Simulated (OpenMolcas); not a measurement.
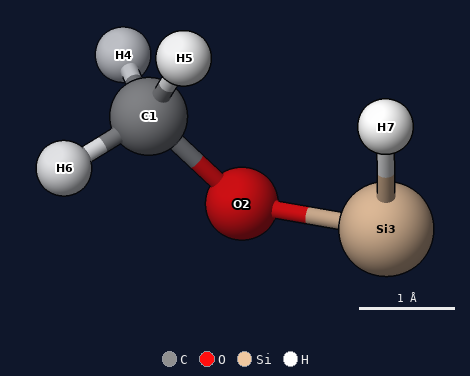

*The structure as given in the input (ball-and-stick view, seen at a tilt; atoms are numbered from 1 in the order of the input).*

Bond lengths as drawn: C–H 1.09 to 1.10 Å, C–O 1.41 Å, H–Si 1.55 Å and O–Si 1.64 Å.

**Excited-state calculation of CH4OSi (part 1 of 4)**

The run: excited-state calculation of CH4OSi. Method and program: MC-PDFT (ftBLYP)/ANO-R1, sfX2C (OpenMolcas 26.06).

The geometry comes from this level: PBE0-D4/def2-TZVP.

Output
```
--- Start Module: gateway ---

                                              &GATEWAY

                       available to each process: 1.9 GB of memory, 1 thread

++    Symmetry information:
      ---------------------

                    Character Table for C1

                             E
                    a        1  x, y, xy, Rz, z, xz, Ry, yz, Rx, I
--

++    Basis set information:
      ----------------------

      Basis set label: C.ANO-R...3S2P1D.

      Electronic valence basis set:
      ------------------
      Associated Effective Charge   6.000000 au
      Associated Actual Charge      6.000000 au
      Nuclear Model: Finite nucleus - Gaussian distribution
        Gaussian exponent, Xi/bohr**(-2):  6.80775E+08

      Shell  nPrim  nBasis  Cartesian Spherical Contaminant
         s      12       3        X
         p       7       2        X
         d       3       1                 X

      Basis set label: O.ANO-R...3S2P1D.

      Electronic valence basis set:
      ------------------
      Associated Effective Charge   8.000000 au
      Associated Actual Charge      8.000000 au
      Nuclear Model: Finite nucleus - Gaussian distribution
        Gaussian exponent, Xi/bohr**(-2):  5.86314E+08

      Shell  nPrim  nBasis  Cartesian Spherical Contaminant
         s      13       3        X
         p       8       2        X
         d       4       1                 X

      Basis set label: SI.ANO-R...4S3P1D.

      Electronic valence basis set:
      ------------------
      Associated Effective Charge  14.000000 au
      Associated Actual Charge     14.000000 au
      Nuclear Model: Finite nucleus - Gaussian distribution
        Gaussian exponent, Xi/bohr**(-2):  4.34677E+08

      Shell  nPrim  nBasis  Cartesian Spherical Contaminant
         s      16       4        X
         p      11       3        X
         d       7       1                 X

      Basis set label: H.ANO-R...2S1P.

      Electronic valence basis set:
      ------------------
      Associated Effective Charge   1.000000 au
      Associated Actual Charge      1.000000 au
      Nuclear Model: Finite nucleus - Gaussian distribution
        Gaussian exponent, Xi/bohr**(-2):  2.12482E+09

      Shell  nPrim  nBasis  Cartesian Spherical Contaminant
         s       7       2        X
         p       4       1        X
--

++    Molecular structure info:
      -------------------------

                    ************************************************
                    **** Cartesian Coordinates / bohr, angstrom ****
                    ************************************************

     Center  Label                x              y              z                     x              y              z
        1      C1              -0.968296       0.917462      -0.639672             -0.512400       0.485500      -0.338500
        2      O2              -0.837527      -0.843763       1.356067             -0.443200      -0.446500       0.717600
        3      SI3              1.505923      -2.621617       2.324174              0.796900      -1.387300       1.229900
        4      H4              -2.449841       0.341662      -1.956811             -1.296400       0.180800      -1.035500
        5      H5               0.838660       1.034625      -1.641605              0.443800       0.547500      -0.868700
        6      H6              -1.453766       2.773173       0.123588             -0.769300       1.467500       0.065400
        7      H7               3.480309      -1.730233       0.347899              1.841700      -0.915600       0.184100

                    ***************************************
                    *    InterNuclear Distances / bohr    *
                    ***************************************

               1 C1            2 O2            3 SI3           4 H4            5 H5            6 H6
    1 C1       0.000000
    2 O2       2.664956        0.000000
    3 SI3      5.237483        3.096732        0.000000
    4 H4       2.064310        3.870395        6.538802        0.000000
    5 H5       2.069465        3.914586        5.435140        3.375469        0.000000
    6 H6       2.064440        3.870527        6.534990        3.351488        3.375452        0.000000
    7 H7       5.270262        4.521718        2.932308        6.691122        4.310553        6.684017

               7 H7
    7 H7       0.000000

                    *******************************************
                    *    InterNuclear Distances / angstrom    *
                    *******************************************

               1 C1            2 O2            3 SI3           4 H4            5 H5            6 H6
    1 C1       0.000000
    2 O2       1.410234        0.000000
    3 SI3      2.771556        1.638720        0.000000
    4 H4       1.092386        2.048125        3.460185        0.000000
    5 H5       1.095114        2.071510        2.876152        1.786221        0.000000
    6 H6       1.092454        2.048195        3.458168        1.773531        1.786212        0.000000
    7 H7       2.788903        2.392790        1.551711        3.540789        2.281047        3.537029

               7 H7
    7 H7       0.000000

                    **************************************
                    *    Valence Bond Angles / degree    *
                    **************************************
                          Atom centers                 Phi
                      2 O2       1 C1       4 H4       109.19
                      2 O2       1 C1       5 H5       110.92
                      2 O2       1 C1       6 H6       109.19
                      4 H4       1 C1       5 H5       109.48
                      4 H4       1 C1       6 H6       108.53
                      5 H5       1 C1       6 H6       109.48
--

            Nuclear Potential Energy            101.06990445 au

--- Stop Module: gateway /rc=_RC_ALL_IS_WELL_ ---

--- Start Module: seward ---

                                              &SEWARD

                       available to each process: 1.9 GB of memory, 1 thread

               SEWARD will generate:
                  Multipole Moment integrals up to order  2
                  Kinetic Energy integrals
                  Nuclear Attraction integrals (finite nuclei - Gaussian type)
                  One-Electron Hamiltonian integrals
                  Velocity integrals
                  Relativistic X2C integrals
                  Orbital angular momentum around (  0.2922  -1.2232   1.2647 )
                  Velocity quadrupole around (  0.2922  -1.2232   1.2647 )
                  Atomic mean-field integrals
                  Two-Electron Repulsion integrals

                   Integrals are discarded if absolute value <: 1.00E-14
                   Integral cutoff threshold is set to       <: 1.00E-16

            Nuclear Potential Energy            101.06990445 au

      Basis set specifications :
      Symmetry species         a
      Basis functions           66

--- Stop Module: seward /rc=_RC_ALL_IS_WELL_ ---
--- Module seward spent 3 seconds ---

--- Start Module: rasscf ---

                                              &RASSCF

                       available to each process: 1.9 GB of memory, 1 thread

      Header of the ONEINT file:
      --------------------------

      OrdInt status: non-squared

      Cartesian coordinates in angstrom:
      -----------------------------------------------------
      No.  Label        X            Y            Z
      -----------------------------------------------------
       1   C1        -0.51240000   0.48550000  -0.33850000
       2   O2        -0.44320000  -0.44650000   0.71760000
       3   SI3        0.79690000  -1.38730000   1.22990000
       4   H4        -1.29640000   0.18080000  -1.03550000
       5   H5         0.44380000   0.54750000  -0.86870000
       6   H6        -0.76930000   1.46750000   0.06540000
       7   H7         1.84170000  -0.91560000   0.18410000
      -----------------------------------------------------
      Nuclear repulsion energy =  101.06990445

++    Wave function specifications:
      -----------------------------

      Number of closed shell electrons          28
      Number of electrons in active shells       4
      Max number of holes in RAS1 space          0
      Max nr of electrons in RAS3 space          0
      Number of inactive orbitals               14
      Number of active orbitals                  5
      Number of secondary orbitals              47
      Spin quantum number                      0.0
      State symmetry                             1
--

++    Orbital specifications:
      -----------------------

      Symmetry species                           1
                                                 a
      Frozen orbitals                            0
      Inactive orbitals                         14
      Active orbitals                            5
      RAS1 orbitals                              0
      RAS2 orbitals                              5
      RAS3 orbitals                              0
      Secondary orbitals                        47
      Deleted orbitals                           0
      Number of basis functions                 66
--

++    CI expansion specifications:
      ----------------------------

      Number of CSFs                            50
      Number of spin combinations               55
      Number of determinants                   100
      Number of root(s) required                 6
      Root chosen for geometry opt.              6
      CI roots used                              1     2     3     4     5     6
      weights                                0.167 0.167 0.167 0.167 0.167 0.167
      highest root included in the CI            6
      max. size of the explicit Hamiltonian     50
--

++    Optimization specifications:
      ----------------------------

      RASSCF algorithm: Conventional
      Maximum number of macro iterations       200
      Maximum number of SX iterations          100
      Threshold for RASSCF energy            1.000E-08
      Threshold for max MO rotation          1.000E-01
      Threshold for max BLB element          1.000E-04
      Level shift parameter                  5.000E-01
      Make Quasi-Newton update
--

      The MO-coefficients are taken from the file:
      step2.RasOrb
      Title: RASSCF average (pseudo-natural) orbitals

      Total molecular charge    0.00

      ************************************************************************************************************************
      *                                            Wave function control section                                             *
      ************************************************************************************************************************

                                         RASSCF iterations: Energy and convergence statistics
                                         ----------------------------------------------------

          iter iter root      energy       change     param      element    value   shift minimum  type update hh:mm:ss
 Nr of preliminary CI iterations:   1
        1   1    3    0  -404.46872270    0.00E+00   3.60E-05   14  15 1 -4.20E-06   0.41   0.00    SX    NO    0:00:00
        2   1    3    0  -404.46872270   -6.80E-10   3.67E-05   14  15 1 -4.28E-06   0.41   0.00    SX    NO    0:00:00
        3   1    3    0  -404.46872270   -5.07E-10   3.75E-05   14  15 1 -4.36E-06   0.41   0.00    SX    NO    0:00:00
        4   1    3    0  -404.46872270   -4.53E-10   3.82E-05   14  15 1 -4.45E-06   0.41   0.00    SX    NO    0:00:00
      Convergence after  4 iterations
        5   1    3    0  -404.46872270   -4.38E-10   3.82E-05   14  15 1 -4.54E-06   0.41   0.00    SX    NO    0:00:00

    CMS INTERMEDIATE-STATE OPTIMIZATION
     START MATRIX          XMS INTERMEDIATE STATES
     OPT ALGO                               NEWTON
     Q_a-a THRESHOLD                      1.00E-08
     GRAD  THRESHOLD                      1.00E-10
     MAX CYCLES                                100
     MIN CYCLES                                  5
 =======================================================================
      Cycle       Q_a-a        Difference  # Pos.     Largest    Step
                                           Hessian    Gradient   Scaled
 -----------------------------------------------------------------------
         0     16.79526681     0.00E+000      0     0.0000E+000   1.0
         1     16.71188523    -8.34E-002      7     2.6110E-001   1.0
         2     16.84554933     1.34E-001      7     1.4684E-001   1.0
         3     16.88850739     4.30E-002      4     1.8487E-001   1.0
         4     16.87164949    -1.69E-002      4     1.4258E-001   1.0
         5     16.85004521    -2.16E-002      5     1.3268E-001   1.0
         6     16.87081425     2.08E-002      6     9.0347E-002   1.0
         7     16.90317570     3.24E-002      4     1.2872E-001   1E-1
         8     16.92023956     1.71E-002      3     1.4171E-001   1E-1
         9     16.98132350     6.11E-002      3     1.2913E-001   1.0
        10     16.99117295     9.85E-003      1     5.6431E-002   1.0
        11     16.99262393     1.45E-003      1     1.8844E-002   1E-1
        12     16.99315888     5.35E-004      0     1.7774E-002   1E-1
        13     16.99365526     4.96E-004      0     1.5468E-002   1.0
        14     16.99414412     4.89E-004      1     1.3951E-002   1.0
        15     16.99415917     1.51E-005      1     1.2810E-003   1.0
        16     16.99419447     3.53E-005      1     5.0826E-004   1.0
        17     16.99432527     1.31E-004      1     1.0979E-003   1.0
        18     16.99477478     4.50E-004      1     2.5392E-003   1.0
        19     16.99629875     1.52E-003      1     5.8540E-003   1.0
        20     17.00165403     5.36E-003      1     1.2314E-002   1.0
        21     17.00259148     9.37E-004      0     1.6276E-002   1E-1
        22     17.00385655     1.27E-003      0     1.4499E-002   1.0
        23     17.00468564     8.29E-004      0     1.5461E-002   1.0
        24     17.00469334     7.70E-006      0     9.6844E-004   1.0
        25     17.00469334     1.37E-009      0     2.7703E-005   1.0
        26     17.00469334     0.00E+000      0     2.8969E-009   1.0
        27     17.00469334    -1.07E-014      0     5.0276E-016   1.0
    CONVERGENCE REACHED
 =======================================================================

 =======================================================================

           Do_Rotate.txt is found in scratch directory.
           Following properties are for CMS intermediate states.

 =======================================================================

      ************************************************************************************************************************
                                                      Wave function printout:
                       occupation of active orbitals, and spin coupling of open shells (u,d: Spin up or down)
      ************************************************************************************************************************

      Note: transformation to natural orbitals
      has been made, which may change the order of the CSFs.

      printout of CI-coefficients larger than  0.05 for root  1
      energy=    -404.506501
      conf/sym  11111     Coeff  Weight
             1  22000   0.56088 0.31459
             3  2u0d0  -0.05816 0.00338
             4  2u00d   0.79269 0.62835
             5  u2d00   0.16275 0.02649
             8  20200  -0.11696 0.01368
            17  udu0d  -0.05265 0.00277
            27  uud0d   0.08469 0.00717

      printout of CI-coefficients larger than  0.05 for root  2
      energy=    -404.410251
      conf/sym  11111     Coeff  Weight
             1  22000   0.20607 0.04247
             3  2u0d0  -0.93306 0.87061
             4  2u00d  -0.23538 0.05540
             5  u2d00   0.06364 0.00405
             8  20200  -0.08021 0.00643
            10  20020  -0.06554 0.00430
            15  udud0   0.08251 0.00681
            26  uudd0  -0.06185 0.00383
            37  0u2d0  -0.05306 0.00282

      printout of CI-coefficients larger than  0.05 for root  3
      energy=    -404.432220
      conf/sym  11111     Coeff  Weight
             1  22000  -0.30998 0.09609
             5  u2d00   0.91144 0.83072
            20  02200   0.21419 0.04588
            27  uud0d   0.13794 0.01903

      printout of CI-coefficients larger than  0.05 for root  4
      energy=    -404.533280
      conf/sym  11111     Coeff  Weight
             1  22000  -0.68095 0.46369
             3  2u0d0  -0.31997 0.10238
             4  2u00d   0.54197 0.29373
             5  u2d00  -0.24647 0.06075
             8  20200   0.26537 0.07042

      printout of CI-coefficients larger than  0.05 for root  5
      energy=    -404.465083
      conf/sym  11111     Coeff  Weight
             1  22000   0.19592 0.03838
             2  2ud00  -0.70142 0.49199
             5  u2d00   0.05609 0.00315
             8  20200   0.66939 0.44808
            11  20u0d  -0.07133 0.00509
            13  20002  -0.07139 0.00510

      printout of CI-coefficients larger than  0.05 for root  6
      energy=    -404.465001
      conf/sym  11111     Coeff  Weight
             1  22000  -0.19545 0.03820
             2  2ud00  -0.70113 0.49158
             5  u2d00  -0.05633 0.00317
             8  20200  -0.66986 0.44871
            11  20u0d  -0.07113 0.00506
            13  20002   0.07145 0.00511

      Natural orbitals and occupation numbers for root  1
      sym 1:   1.957743   1.679068   0.069447   0.000218   0.293524

      Natural orbitals and occupation numbers for root  2
      sym 1:   1.983326   1.165530   0.029309   0.820398   0.001437

      Natural orbitals and occupation numbers for root  3
      sym 1:   1.130209   1.986330   0.870662   0.003253   0.009545
```

The OpenMolcas run behind this (7 atoms in its input) needed 17 s of wall time on one thread of Intel Xeon 6975P-C (Granite Rapids). Launch command: `pymolcas step12.inp > step12.log`. The host was shared with other jobs, which can slow a run.
